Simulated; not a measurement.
**CH6OSn: molecular dynamics (part 1 of 2)**

The run: molecular dynamics of CH6OSn. Method and program: RKS PBE0-D4/def2-SVP.

It belongs to a series of runs on one base structure; here: dynamics from the start. Figures and captions count atoms from 1; the log counts them from 0 in places.

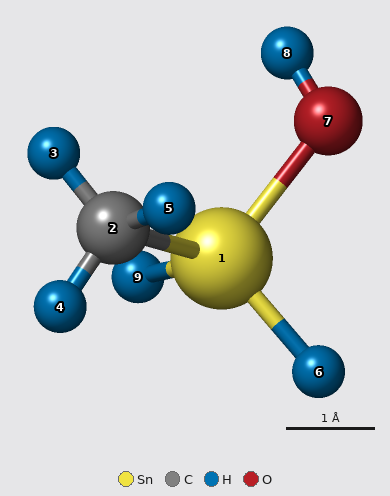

**Figure 1.** The structure as given in the input (ball-and-stick view, seen at a tilt; atoms are numbered from 1 in the order of the input). Sticks mark near contacts. Bond lengths as drawn: C–H 1.10 Å, C–Sn 2.15 Å, H–O 0.96 Å, H–Sn 1.71 to 1.72 Å and O–Sn 2.00 Å.

### The input
```yaml
crystal:
  periodic: [false, false, false]
  atoms:
    - { symbol: Sn, position_ang: [0.039786, -0.070023, -0.007584] }
    - { symbol: C, position_ang: [-0.02218, 0.003995, 2.136955] }
    - { symbol: H, position_ang: [-1.054198, -0.117133, 2.495213] }
    - { symbol: H, position_ang: [0.596428, -0.802113, 2.557676] }
    - { symbol: H, position_ang: [0.366928, 0.971872, 2.482517] }
    - { symbol: H, position_ang: [1.619003, 0.152079, -0.625862] }
    - { symbol: O, position_ang: [-0.940627, 1.500374, -0.752153] }
    - { symbol: H, position_ang: [-1.895182, 1.417528, -0.653781] }
    - { symbol: H, position_ang: [-0.692859, -1.508379, -0.608083] }
basis:
  gaussian: { orbitals: def2-SVP }
hamiltonian:
  xc: pbe0
  dispersion: d4
md:
  timestep: 0.5
  n_steps: 150
  ensemble: nve
  temperature: 1000.0
  initial_velocities: maxwell_boltzmann
  seed: 764198
```

Hardware: 1 thread of Arm Neoverse V2, 24 GiB of memory available, shared host.

Launched with:
```bash
dft run input.yaml --threads 1 --pin off --max-ram 2048MiB --backend cpu --events-out ev --progress --plain --runs-dir out
```

### Log
```
Engine: dft, aarch64-unknown-linux-gnu
Functional definition: PBE0
  parameter a = 0.25
  parameter kappa = 0.804
  parameter beta = 0.06672455060314922
  exchange = (1 - a)*pbe_x(kappa = kappa, mu = beta*pi^2/3) + a*exact_x
  correlation = pbe_c(beta = beta)
997 factors; integrals over basis functions are off by at most 3.3e-4 eV
mean field evaluation 1: about -8998.7653 eV, gradient 6.3e1 eV
mean field evaluation 2: about -8982.0710 eV, gradient 1.1e2 eV
mean field evaluation 4: about -9006.9379 eV, gradient 6.2e0 eV
mean field evaluation 8: about -9007.0530 eV, gradient 3.0e-2 eV
mean field -9007.05301611 eV, -331.0030931423 hartree, gradient 5.2e-6 eV, S^2 0.000000; 0 other end points of the search recorded, 0 dependent functions left out
the calculation of the forces begins
reference -9007.05304589 eV, -331.0030942365 hartree; 21, 21 occupied and 63, 63 virtual orbitals, 997 factors
md step     0: t =     0.00 fs  T =  1000.0 K  F+E_penalty+E_count = -9007.17177200 eV  E_kin = 0.904820 eV  conserved = -9006.26695201 eV  (25 SCF iters)
these checks for a lower state are left out or cut short: starts, cluster_reference, orbital_swaps, neighbouring_geometries, increment
997 factors; integrals over basis functions are off by at most 3.5e-4 eV
mean field evaluation 16: about -9007.0114 eV, gradient 1.5e0 eV
mean field -9007.03934343 eV, -331.0025906805 hartree, gradient 2.6e-5 eV, S^2 0.000000; 0 other end points of the search recorded, 0 dependent functions left out
the calculation of the forces begins
reference -9007.03937317 eV, -331.0025917734 hartree; 21, 21 occupied and 63, 63 virtual orbitals, 997 factors
md step     1: t =     0.50 fs  T =   985.4 K  F+E_penalty+E_count = -9007.15819039 eV  E_kin = 0.891626 eV  conserved = -9006.26656449 eV  (29 SCF iters, 3 dispersion substeps)
[... from here on the SCF iterations and repeated set-up lines of each step are left out, up to the last step ...]
md step     2: t =     1.00 fs  T =   946.6 K  F+E_penalty+E_count = -9007.12230932 eV  E_kin = 0.856461 eV  conserved = -9006.26584879 eV  (29 SCF iters, 3 dispersion substeps)
md step     3: t =     1.50 fs  T =   894.9 K  F+E_penalty+E_count = -9007.07481778 eV  E_kin = 0.809743 eV  conserved = -9006.26507457 eV  (29 SCF iters, 3 dispersion substeps)
md step     4: t =     2.00 fs  T =   843.3 K  F+E_penalty+E_count = -9007.02751277 eV  E_kin = 0.763020 eV  conserved = -9006.26449272 eV  (29 SCF iters, 3 dispersion substeps)
md step     5: t =     2.50 fs  T =   801.4 K  F+E_penalty+E_count = -9006.98939649 eV  E_kin = 0.725155 eV  conserved = -9006.26424117 eV  (29 SCF iters, 3 dispersion substeps)
md step     6: t =     3.00 fs  T =   773.8 K  F+E_penalty+E_count = -9006.96447757 eV  E_kin = 0.700166 eV  conserved = -9006.26431176 eV  (29 SCF iters, 3 dispersion substeps)
md step     7: t =     3.50 fs  T =   759.5 K  F+E_penalty+E_count = -9006.95178860 eV  E_kin = 0.687189 eV  conserved = -9006.26459985 eV  (29 SCF iters, 3 dispersion substeps)
md step     8: t =     4.00 fs  T =   753.7 K  F+E_penalty+E_count = -9006.94692355 eV  E_kin = 0.681938 eV  conserved = -9006.26498572 eV  (30 SCF iters, 3 dispersion substeps)
md step     9: t =     4.50 fs  T =   749.9 K  F+E_penalty+E_count = -9006.94390178 eV  E_kin = 0.678520 eV  conserved = -9006.26538225 eV  (29 SCF iters, 3 dispersion substeps)
md step    10: t =     5.00 fs  T =   741.5 K  F+E_penalty+E_count = -9006.93661523 eV  E_kin = 0.670886 eV  conserved = -9006.26572878 eV  (29 SCF iters, 3 dispersion substeps)
md step    11: t =     5.50 fs  T =   722.7 K  F+E_penalty+E_count = -9006.91989100 eV  E_kin = 0.653933 eV  conserved = -9006.26595804 eV  (30 SCF iters, 3 dispersion substeps)
md step    12: t =     6.00 fs  T =   690.3 K  F+E_penalty+E_count = -9006.89060617 eV  E_kin = 0.624627 eV  conserved = -9006.26597911 eV  (30 SCF iters, 3 dispersion substeps)
md step    13: t =     6.50 fs  T =   644.7 K  F+E_penalty+E_count = -9006.84904772 eV  E_kin = 0.583334 eV  conserved = -9006.26571324 eV  (30 SCF iters, 3 dispersion substeps)
md step    14: t =     7.00 fs  T =   591.0 K  F+E_penalty+E_count = -9006.79994088 eV  E_kin = 0.534757 eV  conserved = -9006.26518406 eV  (29 SCF iters, 3 dispersion substeps)
md step    15: t =     7.50 fs  T =   538.5 K  F+E_penalty+E_count = -9006.75185097 eV  E_kin = 0.487261 eV  conserved = -9006.26459012 eV  (30 SCF iters, 3 dispersion substeps)
md step    16: t =     8.00 fs  T =   497.1 K  F+E_penalty+E_count = -9006.71403521 eV  E_kin = 0.449793 eV  conserved = -9006.26424271 eV  (30 SCF iters, 3 dispersion substeps)
md step    17: t =     8.50 fs  T =   472.4 K  F+E_penalty+E_count = -9006.69180708 eV  E_kin = 0.427461 eV  conserved = -9006.26434642 eV  (26 SCF iters, 3 dispersion substeps)
md step    18: t =     9.00 fs  T =   462.8 K  F+E_penalty+E_count = -9006.68357903 eV  E_kin = 0.418761 eV  conserved = -9006.26481788 eV  (29 SCF iters, 3 dispersion substeps)
md step    19: t =     9.50 fs  T =   460.6 K  F+E_penalty+E_count = -9006.68210264 eV  E_kin = 0.416748 eV  conserved = -9006.26535471 eV  (29 SCF iters, 3 dispersion substeps)
md step    20: t =    10.00 fs  T =   456.7 K  F+E_penalty+E_count = -9006.67891822 eV  E_kin = 0.413234 eV  conserved = -9006.26568385 eV  (29 SCF iters, 3 dispersion substeps)
md step    21: t =    10.50 fs  T =   445.1 K  F+E_penalty+E_count = -9006.66850313 eV  E_kin = 0.402781 eV  conserved = -9006.26572254 eV  (29 SCF iters, 3 dispersion substeps)
md step    22: t =    11.00 fs  T =   424.6 K  F+E_penalty+E_count = -9006.64974958 eV  E_kin = 0.384214 eV  conserved = -9006.26553534 eV  (29 SCF iters, 3 dispersion substeps)
md step    23: t =    11.50 fs  T =   397.8 K  F+E_penalty+E_count = -9006.62519572 eV  E_kin = 0.359975 eV  conserved = -9006.26522099 eV  (30 SCF iters, 3 dispersion substeps)
md step    24: t =    12.00 fs  T =   369.9 K  F+E_penalty+E_count = -9006.59957969 eV  E_kin = 0.334720 eV  conserved = -9006.26486017 eV  (30 SCF iters, 3 dispersion substeps)
md step    25: t =    12.50 fs  T =   347.0 K  F+E_penalty+E_count = -9006.57852778 eV  E_kin = 0.313999 eV  conserved = -9006.26452837 eV  (30 SCF iters, 3 dispersion substeps)
md step    26: t =    13.00 fs  T =   334.9 K  F+E_penalty+E_count = -9006.56729701 eV  E_kin = 0.302993 eV  conserved = -9006.26430395 eV  (30 SCF iters, 3 dispersion substeps)
md step    27: t =    13.50 fs  T =   337.4 K  F+E_penalty+E_count = -9006.56950157 eV  E_kin = 0.305254 eV  conserved = -9006.26424754 eV  (30 SCF iters, 3 dispersion substeps)
md step    28: t =    14.00 fs  T =   355.6 K  F+E_penalty+E_count = -9006.58612353 eV  E_kin = 0.321743 eV  conserved = -9006.26438053 eV  (30 SCF iters, 3 dispersion substeps)
md step    29: t =    14.50 fs  T =   387.3 K  F+E_penalty+E_count = -9006.61512691 eV  E_kin = 0.350441 eV  conserved = -9006.26468617 eV  (30 SCF iters, 3 dispersion substeps)
md step    30: t =    15.00 fs  T =   427.2 K  F+E_penalty+E_count = -9006.65169108 eV  E_kin = 0.386568 eV  conserved = -9006.26512265 eV  (30 SCF iters, 3 dispersion substeps)
md step    31: t =    15.50 fs  T =   467.8 K  F+E_penalty+E_count = -9006.68890325 eV  E_kin = 0.423280 eV  conserved = -9006.26562348 eV  (30 SCF iters, 3 dispersion substeps)
md step    32: t =    16.00 fs  T =   500.4 K  F+E_penalty+E_count = -9006.71888643 eV  E_kin = 0.452801 eV  conserved = -9006.26608505 eV  (30 SCF iters, 3 dispersion substeps)
md step    33: t =    16.50 fs  T =   517.4 K  F+E_penalty+E_count = -9006.73452199 eV  E_kin = 0.468164 eV  conserved = -9006.26635750 eV  (30 SCF iters, 3 dispersion substeps)
md step    34: t =    17.00 fs  T =   514.5 K  F+E_penalty+E_count = -9006.73180205 eV  E_kin = 0.465520 eV  conserved = -9006.26628234 eV  (30 SCF iters, 3 dispersion substeps)
md step    35: t =    17.50 fs  T =   493.3 K  F+E_penalty+E_count = -9006.71217356 eV  E_kin = 0.446381 eV  conserved = -9006.26579288 eV  (26 SCF iters, 3 dispersion substeps)
md step    36: t =    18.00 fs  T =   462.3 K  F+E_penalty+E_count = -9006.68335872 eV  E_kin = 0.418327 eV  conserved = -9006.26503131 eV  (30 SCF iters, 3 dispersion substeps)
md step    37: t =    18.50 fs  T =   434.0 K  F+E_penalty+E_count = -9006.65702861 eV  E_kin = 0.392674 eV  conserved = -9006.26435455 eV  (30 SCF iters, 3 dispersion substeps)
md step    38: t =    19.00 fs  T =   419.2 K  F+E_penalty+E_count = -9006.64341036 eV  E_kin = 0.379271 eV  conserved = -9006.26413960 eV  (30 SCF iters, 3 dispersion substeps)
md step    39: t =    19.50 fs  T =   421.3 K  F+E_penalty+E_count = -9006.64574618 eV  E_kin = 0.381244 eV  conserved = -9006.26450207 eV  (30 SCF iters, 3 dispersion substeps)
md step    40: t =    20.00 fs  T =   434.8 K  F+E_penalty+E_count = -9006.65861364 eV  E_kin = 0.393414 eV  conserved = -9006.26519987 eV  (30 SCF iters, 3 dispersion substeps)
md step    41: t =    20.50 fs  T =   448.3 K  F+E_penalty+E_count = -9006.67147232 eV  E_kin = 0.405650 eV  conserved = -9006.26582260 eV  (30 SCF iters, 3 dispersion substeps)
md step    42: t =    21.00 fs  T =   451.7 K  F+E_penalty+E_count = -9006.67477022 eV  E_kin = 0.408701 eV  conserved = -9006.26606900 eV  (30 SCF iters, 3 dispersion substeps)
md step    43: t =    21.50 fs  T =   440.6 K  F+E_penalty+E_count = -9006.66457439 eV  E_kin = 0.398693 eV  conserved = -9006.26588124 eV  (30 SCF iters, 3 dispersion substeps)
md step    44: t =    22.00 fs  T =   418.0 K  F+E_penalty+E_count = -9006.64361521 eV  E_kin = 0.378214 eV  conserved = -9006.26540161 eV  (30 SCF iters, 3 dispersion substeps)
md step    45: t =    22.50 fs  T =   391.6 K  F+E_penalty+E_count = -9006.61922036 eV  E_kin = 0.354363 eV  conserved = -9006.26485732 eV  (30 SCF iters, 3 dispersion substeps)
md step    46: t =    23.00 fs  T =   370.6 K  F+E_penalty+E_count = -9006.59982219 eV  E_kin = 0.335363 eV  conserved = -9006.26445907 eV  (30 SCF iters, 3 dispersion substeps)
md step    47: t =    23.50 fs  T =   361.7 K  F+E_penalty+E_count = -9006.59163387 eV  E_kin = 0.327296 eV  conserved = -9006.26433784 eV  (30 SCF iters, 3 dispersion substeps)
md step    48: t =    24.00 fs  T =   366.9 K  F+E_penalty+E_count = -9006.59654147 eV  E_kin = 0.332023 eV  conserved = -9006.26451824 eV  (30 SCF iters, 3 dispersion substeps)
md step    49: t =    24.50 fs  T =   383.2 K  F+E_penalty+E_count = -9006.61167211 eV  E_kin = 0.346746 eV  conserved = -9006.26492652 eV  (30 SCF iters, 3 dispersion substeps)
md step    50: t =    25.00 fs  T =   403.5 K  F+E_penalty+E_count = -9006.63053332 eV  E_kin = 0.365106 eV  conserved = -9006.26542682 eV  (30 SCF iters, 3 dispersion substeps)
md step    51: t =    25.50 fs  T =   419.2 K  F+E_penalty+E_count = -9006.64517494 eV  E_kin = 0.379308 eV  conserved = -9006.26586697 eV  (30 SCF iters, 3 dispersion substeps)
md step    52: t =    26.00 fs  T =   422.8 K  F+E_penalty+E_count = -9006.64864490 eV  E_kin = 0.382525 eV  conserved = -9006.26611969 eV  (30 SCF iters, 3 dispersion substeps)
md step    53: t =    26.50 fs  T =   410.0 K  F+E_penalty+E_count = -9006.63705582 eV  E_kin = 0.370943 eV  conserved = -9006.26611314 eV  (25 SCF iters, 3 dispersion substeps)
md step    54: t =    27.00 fs  T =   381.2 K  F+E_penalty+E_count = -9006.61075066 eV  E_kin = 0.344907 eV  conserved = -9006.26584324 eV  (30 SCF iters, 3 dispersion substeps)
md step    55: t =    27.50 fs  T =   341.5 K  F+E_penalty+E_count = -9006.57435141 eV  E_kin = 0.308987 eV  conserved = -9006.26536440 eV  (31 SCF iters, 3 dispersion substeps)
md step    56: t =    28.00 fs  T =   299.5 K  F+E_penalty+E_count = -9006.53581203 eV  E_kin = 0.271033 eV  conserved = -9006.26477870 eV  (31 SCF iters, 3 dispersion substeps)
md step    57: t =    28.50 fs  T =   265.7 K  F+E_penalty+E_count = -9006.50464308 eV  E_kin = 0.240394 eV  conserved = -9006.26424866 eV  (31 SCF iters, 3 dispersion substeps)
md step    58: t =    29.00 fs  T =   249.0 K  F+E_penalty+E_count = -9006.48924014 eV  E_kin = 0.225255 eV  conserved = -9006.26398505 eV  (31 SCF iters, 3 dispersion substeps)
md step    59: t =    29.50 fs  T =   253.7 K  F+E_penalty+E_count = -9006.49365380 eV  E_kin = 0.229514 eV  conserved = -9006.26413954 eV  (31 SCF iters, 3 dispersion substeps)
md step    60: t =    30.00 fs  T =   277.2 K  F+E_penalty+E_count = -9006.51543082 eV  E_kin = 0.250773 eV  conserved = -9006.26465829 eV  (30 SCF iters, 3 dispersion substeps)
md step    61: t =    30.50 fs  T =   310.8 K  F+E_penalty+E_count = -9006.54651611 eV  E_kin = 0.281235 eV  conserved = -9006.26528152 eV  (31 SCF iters, 3 dispersion substeps)
md step    62: t =    31.00 fs  T =   344.2 K  F+E_penalty+E_count = -9006.57715720 eV  E_kin = 0.311440 eV  conserved = -9006.26571744 eV  (31 SCF iters, 3 dispersion substeps)
md step    63: t =    31.50 fs  T =   369.7 K  F+E_penalty+E_count = -9006.60032599 eV  E_kin = 0.334510 eV  conserved = -9006.26581647 eV  (30 SCF iters, 3 dispersion substeps)
md step    64: t =    32.00 fs  T =   385.1 K  F+E_penalty+E_count = -9006.61409855 eV  E_kin = 0.348489 eV  conserved = -9006.26560993 eV  (30 SCF iters, 3 dispersion substeps)
md step    65: t =    32.50 fs  T =   393.5 K  F+E_penalty+E_count = -9006.62130675 eV  E_kin = 0.356063 eV  conserved = -9006.26524346 eV  (30 SCF iters, 3 dispersion substeps)
md step    66: t =    33.00 fs  T =   400.6 K  F+E_penalty+E_count = -9006.62737757 eV  E_kin = 0.362490 eV  conserved = -9006.26488709 eV  (30 SCF iters, 3 dispersion substeps)
md step    67: t =    33.50 fs  T =   412.3 K  F+E_penalty+E_count = -9006.63771105 eV  E_kin = 0.373043 eV  conserved = -9006.26466829 eV  (30 SCF iters, 3 dispersion substeps)
md step    68: t =    34.00 fs  T =   432.2 K  F+E_penalty+E_count = -9006.65568263 eV  E_kin = 0.391051 eV  conserved = -9006.26463138 eV  (30 SCF iters, 3 dispersion substeps)
md step    69: t =    34.50 fs  T =   461.0 K  F+E_penalty+E_count = -9006.68189237 eV  E_kin = 0.417149 eV  conserved = -9006.26474294 eV  (30 SCF iters, 3 dispersion substeps)
md step    70: t =    35.00 fs  T =   496.9 K  F+E_penalty+E_count = -9006.71458682 eV  E_kin = 0.449643 eV  conserved = -9006.26494391 eV  (25 SCF iters, 3 dispersion substeps)
md step    71: t =    35.50 fs  T =   536.3 K  F+E_penalty+E_count = -9006.75050225 eV  E_kin = 0.485297 eV  conserved = -9006.26520569 eV  (30 SCF iters, 3 dispersion substeps)
md step    72: t =    36.00 fs  T =   574.5 K  F+E_penalty+E_count = -9006.78535765 eV  E_kin = 0.519833 eV  conserved = -9006.26552432 eV  (30 SCF iters, 3 dispersion substeps)
md step    73: t =    36.50 fs  T =   605.9 K  F+E_penalty+E_count = -9006.81408642 eV  E_kin = 0.548232 eV  conserved = -9006.26585446 eV  (30 SCF iters, 3 dispersion substeps)
md step    74: t =    37.00 fs  T =   625.1 K  F+E_penalty+E_count = -9006.83169646 eV  E_kin = 0.565629 eV  conserved = -9006.26606772 eV  (30 SCF iters, 3 dispersion substeps)
md step    75: t =    37.50 fs  T =   629.2 K  F+E_penalty+E_count = -9006.83528528 eV  E_kin = 0.569285 eV  conserved = -9006.26600046 eV  (30 SCF iters, 3 dispersion substeps)
md step    76: t =    38.00 fs  T =   619.9 K  F+E_penalty+E_count = -9006.82644924 eV  E_kin = 0.560879 eV  conserved = -9006.26557030 eV  (30 SCF iters, 3 dispersion substeps)
md step    77: t =    38.50 fs  T =   605.1 K  F+E_penalty+E_count = -9006.81236675 eV  E_kin = 0.547489 eV  conserved = -9006.26487796 eV  (29 SCF iters, 3 dispersion substeps)
md step    78: t =    39.00 fs  T =   596.7 K  F+E_penalty+E_count = -9006.80407849 eV  E_kin = 0.539862 eV  conserved = -9006.26421669 eV  (29 SCF iters, 3 dispersion substeps)
md step    79: t =    39.50 fs  T =   605.6 K  F+E_penalty+E_count = -9006.81193733 eV  E_kin = 0.547997 eV  conserved = -9006.26394009 eV  (29 SCF iters, 3 dispersion substeps)
md step    80: t =    40.00 fs  T =   636.6 K  F+E_penalty+E_count = -9006.84027647 eV  E_kin = 0.576036 eV  conserved = -9006.26424020 eV  (29 SCF iters, 3 dispersion substeps)
md step    81: t =    40.50 fs  T =   684.7 K  F+E_penalty+E_count = -9006.88454120 eV  E_kin = 0.619531 eV  conserved = -9006.26501065 eV  (29 SCF iters, 3 dispersion substeps)
md step    82: t =    41.00 fs  T =   737.1 K  F+E_penalty+E_count = -9006.93286347 eV  E_kin = 0.666945 eV  conserved = -9006.26591803 eV  (29 SCF iters, 3 dispersion substeps)
md step    83: t =    41.50 fs  T =   778.6 K  F+E_penalty+E_count = -9006.97105786 eV  E_kin = 0.704449 eV  conserved = -9006.26660883 eV  (29 SCF iters, 3 dispersion substeps)
md step    84: t =    42.00 fs  T =   797.1 K  F+E_penalty+E_count = -9006.98806077 eV  E_kin = 0.721194 eV  conserved = -9006.26686664 eV  (29 SCF iters, 3 dispersion substeps)
md step    85: t =    42.50 fs  T =   787.7 K  F+E_penalty+E_count = -9006.97941131 eV  E_kin = 0.712762 eV  conserved = -9006.26664918 eV  (28 SCF iters, 3 dispersion substeps)
md step    86: t =    43.00 fs  T =   753.7 K  F+E_penalty+E_count = -9006.94806063 eV  E_kin = 0.682001 eV  conserved = -9006.26605923 eV  (29 SCF iters, 3 dispersion substeps)
md step    87: t =    43.50 fs  T =   704.6 K  F+E_penalty+E_count = -9006.90284293 eV  E_kin = 0.637536 eV  conserved = -9006.26530718 eV  (29 SCF iters, 3 dispersion substeps)
md step    88: t =    44.00 fs  T =   652.7 K  F+E_penalty+E_count = -9006.85521554 eV  E_kin = 0.590560 eV  conserved = -9006.26465524 eV  (25 SCF iters, 3 dispersion substeps)
md step    89: t =    44.50 fs  T =   608.8 K  F+E_penalty+E_count = -9006.81520411 eV  E_kin = 0.550883 eV  conserved = -9006.26432097 eV  (29 SCF iters, 3 dispersion substeps)
md step    90: t =    45.00 fs  T =   578.8 K  F+E_penalty+E_count = -9006.78805139 eV  E_kin = 0.523676 eV  conserved = -9006.26437562 eV  (29 SCF iters, 3 dispersion substeps)
md step    91: t =    45.50 fs  T =   561.8 K  F+E_penalty+E_count = -9006.77307730 eV  E_kin = 0.508361 eV  conserved = -9006.26471674 eV  (29 SCF iters, 3 dispersion substeps)
md step    92: t =    46.00 fs  T =   552.6 K  F+E_penalty+E_count = -9006.76514699 eV  E_kin = 0.499999 eV  conserved = -9006.26514826 eV  (29 SCF iters, 3 dispersion substeps)
md step    93: t =    46.50 fs  T =   543.9 K  F+E_penalty+E_count = -9006.75762075 eV  E_kin = 0.492127 eV  conserved = -9006.26549356 eV  (29 SCF iters, 3 dispersion substeps)
md step    94: t =    47.00 fs  T =   529.9 K  F+E_penalty+E_count = -9006.74510619 eV  E_kin = 0.479447 eV  conserved = -9006.26565879 eV  (29 SCF iters, 3 dispersion substeps)
md step    95: t =    47.50 fs  T =   507.7 K  F+E_penalty+E_count = -9006.72503684 eV  E_kin = 0.459418 eV  conserved = -9006.26561841 eV  (29 SCF iters, 3 dispersion substeps)
md step    96: t =    48.00 fs  T =   478.3 K  F+E_penalty+E_count = -9006.69817689 eV  E_kin = 0.432800 eV  conserved = -9006.26537693 eV  (29 SCF iters, 3 dispersion substeps)
md step    97: t =    48.50 fs  T =   446.0 K  F+E_penalty+E_count = -9006.66854320 eV  E_kin = 0.403579 eV  conserved = -9006.26496371 eV  (29 SCF iters, 3 dispersion substeps)
md step    98: t =    49.00 fs  T =   418.1 K  F+E_penalty+E_count = -9006.64281662 eV  E_kin = 0.378346 eV  conserved = -9006.26447086 eV  (29 SCF iters, 3 dispersion substeps)
md step    99: t =    49.50 fs  T =   403.0 K  F+E_penalty+E_count = -9006.62875172 eV  E_kin = 0.364669 eV  conserved = -9006.26408233 eV  (29 SCF iters, 3 dispersion substeps)
md step   100: t =    50.00 fs  T =   407.0 K  F+E_penalty+E_count = -9006.63228592 eV  E_kin = 0.368269 eV  conserved = -9006.26401678 eV  (29 SCF iters, 3 dispersion substeps)
md step   101: t =    50.50 fs  T =   430.9 K  F+E_penalty+E_count = -9006.65428552 eV  E_kin = 0.389904 eV  conserved = -9006.26438109 eV  (29 SCF iters, 3 dispersion substeps)
md step   102: t =    51.00 fs  T =   468.6 K  F+E_penalty+E_count = -9006.68906047 eV  E_kin = 0.424006 eV  conserved = -9006.26505475 eV  (29 SCF iters, 3 dispersion substeps)
md step   103: t =    51.50 fs  T =   508.9 K  F+E_penalty+E_count = -9006.72623595 eV  E_kin = 0.460495 eV  conserved = -9006.26574055 eV  (29 SCF iters, 3 dispersion substeps)
md step   104: t =    52.00 fs  T =   540.5 K  F+E_penalty+E_count = -9006.75520536 eV  E_kin = 0.489052 eV  conserved = -9006.26615321 eV  (29 SCF iters, 3 dispersion substeps)
md step   105: t =    52.50 fs  T =   556.2 K  F+E_penalty+E_count = -9006.76943646 eV  E_kin = 0.503256 eV  conserved = -9006.26618060 eV  (29 SCF iters, 3 dispersion substeps)
```

Cost: the PBE0-D4/def2-SVP dynamics run behind this (9 atoms in its input) took 8.9 min of wall time on one thread of Arm Neoverse V2. The machine was shared with other jobs. The program was a development build.
